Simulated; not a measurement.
# Structure: Arsenene, 5 layers

Arsenene, 5 layers; a = 3.610 Å in the plane. The picture shows the structure after relaxing the atoms with PBE with D3(BJ) dispersion.

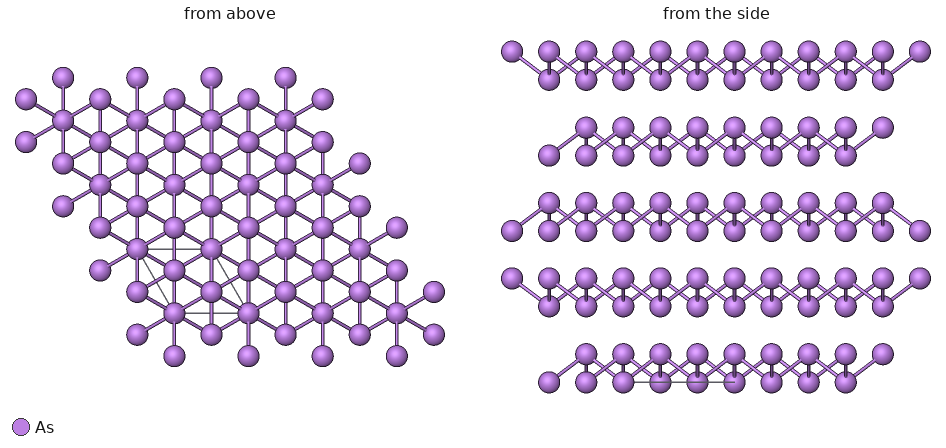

Five layers lie on one another. The gap between them, from the highest nuclei of one to the lowest of the next, measures 2.31 or 2.33 Å, and no bonds cross it. The closest atoms on its two sides are 3.13 Å apart. Each As has three As neighbours, 2.49 Å away.

The run (relaxation of atoms, PBE-D3(BJ), As, 10 atoms, k-mesh 12×12×1, cutoff 420 eV) took 3.3 min on 4 threads of Arm Neoverse V1, shared host.
